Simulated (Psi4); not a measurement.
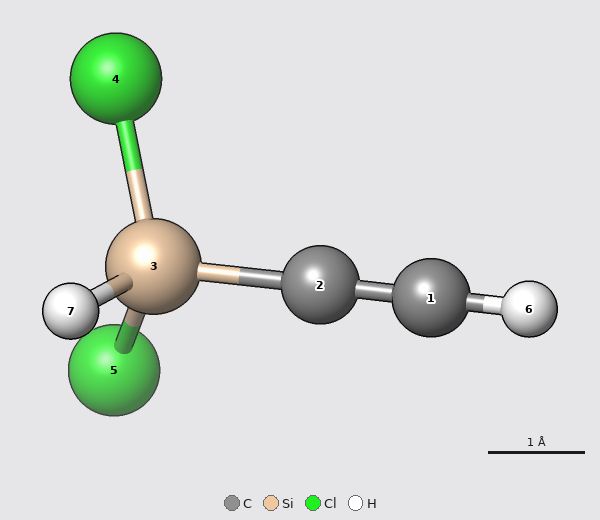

The input geometry (ball-and-stick view, seen at a tilt; atoms are numbered from 1 in the order of the input). Bond lengths as drawn: Cl–Si 2.04 Å, C–C 1.21 Å, C–H 1.07 Å, C–Si 1.81 Å and H–Si 1.47 Å.

# C₂H₂Cl₂Si (charge −1): single-point calculation (part 1 of 2)

The run: single-point calculation of C₂H₂Cl₂Si, charge −1, multiplicity 2. Method and program: HF/cc-pVQZ-DK, UHF, sfX2C (Psi4 1.11).

The geometry is that of the parent species in another charge or spin state. The geometry comes from this level: PBE0-D4/def2-TZVP.

## Input file (job.py)
```python
import psi4

psi4.set_memory('1600 MB')
psi4.set_num_threads(1)
psi4.core.set_output_file('psi4.out', False)

m = psi4.geometry("""
-1 2
C      0.222100    -0.669300     1.881600
C      0.127700    -0.285200     0.743200
Si     0.012700     0.282700    -0.968900
Cl    -1.510600    -0.698400    -1.899200
Cl    -0.353700     2.286200    -0.986900
H      0.302500    -1.008200     2.889500
H      1.260700     0.024000    -1.705100
units angstrom
symmetry c1
""")

options = {'basis': 'cc-pVQZ-DK', 'reference': 'uhf', 'puream': True, 'scf_type': 'df', 'maxiter': 100, 'relativistic': 'x2c'}
psi4.set_options(options)

result, w = psi4.energy("scf", return_wfn=True)
print(f'scf energy: {result:.10f} Eh')
```

Hardware: 1 thread of Intel Xeon @ 2.50GHz (Skylake/Cascade Lake), 16 GiB of memory available, shared host.

Launch command:
```bash
python job.py
```

## The program's output
```
Relativistic analytic gradients are not implemented yet, re-routing to finite differences.

   => Loading Basis Set <=

    Name: CC-PVQZ-DK
    Role: ORBITAL
    Keyword: BASIS

         ---------------------------------------------------------
                                   SCF
                              UHF Reference
                        1 Threads,   1525 MiB Core
         ---------------------------------------------------------

  ==> Geometry <==

    Molecular point group: c1
    Full point group: C1

    Geometry (in Angstrom), charge = -1, multiplicity = 2:

       Center              X                  Y                   Z               Mass
    ------------   -----------------  -----------------  -----------------  -----------------
         C            0.698691290378    -1.080714540623     2.650896901181    12.000000000000
         C            0.604291290378    -0.696614540623     1.512496901181    12.000000000000
         SI           0.489291290378    -0.128714540623    -0.199603098819    27.976926534650
         CL          -1.034008709622    -1.109814540623    -1.129903098819    34.968852682000
         CL           0.122891290378     1.874785459377    -0.217603098819    34.968852682000
         H            0.779091290378    -1.419614540623     3.658796901181     1.007825032230
         H            1.737291290378    -0.387414540623    -0.935803098819     1.007825032230

  Running in c1 symmetry.

  Rotational constants: A =      0.08028  B =      0.07432  C =      0.04170 [cm^-1]
  Rotational constants: A =   2406.77855  B =   2227.93725  C =   1250.13458 [MHz]
  Nuclear repulsion =  308.263201567225224

  Charge       = -1
  Multiplicity = 2
  Electrons    = 63
  Nalpha       = 32
  Nbeta        = 31

  ==> Algorithm <==

  SCF Algorithm Type is DF.
  DIIS enabled.
  MOM disabled.
  Fractional occupation disabled.
  Guess Type is SAD.
  Energy threshold   = 1.00e-06
  Density threshold  = 1.00e-06
  Integral threshold = 1.00e-12

  ==> Primary Basis <==

  Basis Set: CC-PVQZ-DK
    Blend: CC-PVQZ-DK
    Number of shells: 101
    Number of basis functions: 347
    Number of Cartesian functions: 432
    Spherical Harmonics?: true
    Max angular momentum: 4

   => Loading Basis Set <=

    Name: (CC-PVQZ-DK AUX)
    Role: JKFIT
    Keyword: DF_BASIS_SCF

   => Loading Basis Set <=

    Name: (CC-PVQZ-DK AUX)
    Role: DECON
    Keyword: BASIS_RELATIVISTIC

  ==> Integral Setup <==

  DFHelper Memory: AOs need 0.498 GiB; user supplied 1.118 GiB.
  SCF_SUBTYPE=INCORE selected. In-core MEM_DF algorithm will be used.
  Using in-core AOs.

  ==> MemDFJK: Density-Fitted J/K Matrices <==

    J tasked:                   Yes
    K tasked:                   Yes
    wK tasked:                   No
    Memory [MiB]:              1144
    Algorithm:                 Core
    Schwarz Cutoff:           1E-12
    Mask sparsity (%):       8.0874
    Fitting Condition:        1E-10

   => Auxiliary Basis Set <=

  Basis Set: (CC-PVQZ-DK AUX)
    Blend: DEF2-UNIVERSAL-JKFIT
    Number of shells: 176
    Number of basis functions: 570
    Number of Cartesian functions: 683
    Spherical Harmonics?: true
    Max angular momentum: 4

 OEINTS: Using relativistic (X2C) overlap, kinetic, and potential integrals.
         ------------------------------------------------------------
         Spin-Free X2C Integrals at the One-Electron Level (SFX2C-1e)
         ------------------------------------------------------------

  ==> X2C Options <==

    Computational Basis: CC-PVQZ-DK
    X2C Basis: (CC-PVQZ-DK AUX)
    The X2C Hamiltonian will be computed in the X2C Basis

    Comparing only 347 out of 461 elements of H_Dirac

    The 1-norm of |H_X2C - H_Dirac| is: 202.915969208031

    WARNING: The X2C and Dirac Hamiltonians have substatially different eigenvalues!
             This is probably caused by the recontraction of the basis set.

  Minimum eigenvalue in the overlap matrix is 1.0734414696E-05.
  Reciprocal condition number of the overlap matrix is 1.5743816477E-06.
    Using symmetric orthogonalization.

  ==> Pre-Iterations <==

  SCF Guess: Superposition of Atomic Densities via on-the-fly atomic UHF (no occupation information).

   -------------------------
    Irrep   Nso     Nmo
   -------------------------
     A        347     347
   -------------------------
    Total     347     347
   -------------------------

  ==> Iterations <==

                           Total Energy        Delta E     RMS |[F,P]|

   @DF-UHF iter SAD: -1287.60288449703239   -1.28760e+03   0.00000e+00
   @DF-UHF iter   1: -1288.18240365286783   -5.79519e-01   1.62251e-03 ADIIS/DIIS
   @DF-UHF iter   2: -1288.30628386090166   -1.23880e-01   9.29222e-04 ADIIS/DIIS
   @DF-UHF iter   3: -1288.36362028780536   -5.73364e-02   1.27618e-04 ADIIS/DIIS
   @DF-UHF iter   4: -1288.36590771061469   -2.28742e-03   5.49506e-05 DIIS
   @DF-UHF iter   5: -1288.36655408846946   -6.46378e-04   3.08798e-05 DIIS
   @DF-UHF iter   6: -1288.36690363085381   -3.49542e-04   2.26613e-05 DIIS
   @DF-UHF iter   7: -1288.36714061394264   -2.36983e-04   1.55672e-05 DIIS
   @DF-UHF iter   8: -1288.36733592520523   -1.95311e-04   9.82510e-06 DIIS
   @DF-UHF iter   9: -1288.36742266650640   -8.67413e-05   7.06844e-06 DIIS
   @DF-UHF iter  10: -1288.36746522475914   -4.25583e-05   5.49565e-06 DIIS
   @DF-UHF iter  11: -1288.36749641395863   -3.11892e-05   3.99401e-06 DIIS
   @DF-UHF iter  12: -1288.36751757665297   -2.11627e-05   2.31504e-06 DIIS
   @DF-UHF iter  13: -1288.36752477112486   -7.19447e-06   8.70741e-07 DIIS
   @DF-UHF iter  14: -1288.36752532730293   -5.56178e-07   2.75379e-07 DIIS
  Energy and wave function converged.

  ==> Post-Iterations <==

   @Spin Contamination Metric:   4.773919281E-02
   @S^2 Expected:                7.500000000E-01
   @S^2 Observed:                7.977391928E-01
   @S   Expected:                5.000000000E-01
   @S   Observed:                5.000000000E-01

    Orbital Energies [Eh]
    ---------------------

    Alpha Occupied:

       1A   -105.035247     2A   -105.035221     3A    -68.825127
       4A    -11.029146     5A    -11.014789     6A    -10.456944
       7A    -10.456919     8A     -7.858664     9A     -7.858641
      10A     -7.857128    11A     -7.857102    12A     -7.856942
      13A     -7.856916    14A     -6.027096    15A     -4.110009
      16A     -4.106660    17A     -4.105688    18A     -0.960695
      19A     -0.933530    20A     -0.827349    21A     -0.589517
      22A     -0.517334    23A     -0.402669    24A     -0.393108
      25A     -0.383966    26A     -0.318648    27A     -0.313211
      28A     -0.298230    29A     -0.286310    30A     -0.246103
      31A     -0.206799    32A      0.039858

    Alpha Virtual:

      33A      0.258123    34A      0.262377    35A      0.290057
      36A      0.292830    37A      0.300192    38A      0.320470
      39A      0.348326    40A      0.373662    41A      0.381596
      42A      0.401916    43A      0.415204    44A      0.437283
      45A      0.465877    46A      0.475617    47A      0.486132
      48A      0.504368    49A      0.511286    50A      0.516318
      51A      0.540258    52A      0.548140    53A      0.567107
      54A      0.602406    55A      0.603015    56A      0.623893
      57A      0.633969    58A      0.638329    59A      0.644952
      60A      0.667049    61A      0.708168    62A      0.711209
      63A      0.723919    64A      0.744121    65A      0.754112
      66A      0.775891    67A      0.814925    68A      0.818906
      69A      0.852704    70A      0.855726    71A      0.864015
      72A      0.875409    73A      0.893822    74A      0.903691
      75A      0.923349    76A      0.938267    77A      0.961274
      78A      0.973278    79A      0.974770    80A      1.012918
      81A      1.032818    82A      1.041361    83A      1.078147
      84A      1.091784    85A      1.133644    86A      1.158454
      87A      1.166244    88A      1.191937    89A      1.210517
      90A      1.226629    91A      1.230246    92A      1.235411
      93A      1.290960    94A      1.293794    95A      1.305460
      96A      1.327485    97A      1.348205    98A      1.352425
      99A      1.371550   100A      1.396262   101A      1.441860
     102A      1.471647   103A      1.493585   104A      1.528622
     105A      1.561296   106A      1.593133   107A      1.669826
     108A      1.686009   109A      1.697326   110A      1.710347
     111A      1.724245   112A      1.734004   113A      1.744097
     114A      1.758742   115A      1.763183   116A      1.783574
     117A      1.786967   118A      1.790511   119A      1.796939
     120A      1.803758   121A      1.810875   122A      1.844128
     123A      1.844288   124A      1.845838   125A      1.896522
     126A      1.904373   127A      1.935389   128A      1.944916
     129A      1.951465   130A      1.952797   131A      1.957421
     132A      2.000872   133A      2.006772   134A      2.033970
     135A      2.043713   136A      2.109564   137A      2.119504
     138A      2.124363   139A      2.124660   140A      2.185674
     141A      2.191907   142A      2.217933   143A      2.229836
     144A      2.241244   145A      2.243718   146A      2.290474
     147A      2.291288   148A      2.330745   149A      2.339193
     150A      2.347114   151A      2.374672   152A      2.396751
     153A      2.430676   154A      2.431866   155A      2.435331
     156A      2.472950   157A      2.504501   158A      2.515089
     159A      2.528545   160A      2.553233   161A      2.563581
     162A      2.564423   163A      2.578856   164A      2.620685
     165A      2.638892   166A      2.673587   167A      2.703316
     168A      2.706984   169A      2.723709   170A      2.754203
     171A      2.759919   172A      2.777463   173A      2.815827
     174A      2.852052   175A      2.863004   176A      2.883231
     177A      2.893872   178A      2.920121   179A      2.923619
     180A      2.969309   181A      3.032524   182A      3.048406
     183A      3.085645   184A      3.128484   185A      3.154598
     186A      3.173083   187A      3.175924   188A      3.203487
     189A      3.206991   190A      3.233902   191A      3.271738
     192A      3.306750   193A      3.341427   194A      3.406548
     195A      3.413074   196A      3.597468   197A      3.620846
     198A      3.668225   199A      3.685084   200A      3.706881
     201A      3.724051   202A      3.865950   203A      3.952020
     204A      4.007424   205A      4.121929   206A      4.123062
     207A      4.125332   208A      4.128804   209A      4.138031
     210A      4.165770   211A      4.178391   212A      4.189008
     213A      4.229952   214A      4.230766   215A      4.260086
     216A      4.270132   217A      4.298883   218A      4.313926
     219A      4.318043   220A      4.324212   221A      4.340084
     222A      4.343356   223A      4.352716   224A      4.358988
     225A      4.361867   226A      4.379633   227A      4.410124
     228A      4.412829   229A      4.427136   230A      4.467235
     231A      4.483156   232A      4.513565   233A      4.527444
     234A      4.535489   235A      4.556310   236A      4.654128
     237A      4.671017   238A      4.698763   239A      4.713651
     240A      4.767045   241A      4.794520   242A      4.809749
     243A      4.815477   244A      4.827883   245A      4.848461
     246A      4.861508   247A      5.015710   248A      5.050122
```

Run time: the Psi4 run behind this (7 atoms in its input) needed 19 s of wall time on one thread of Intel Xeon Platinum 8259CL (Skylake/Cascade Lake). The machine was shared with other jobs.
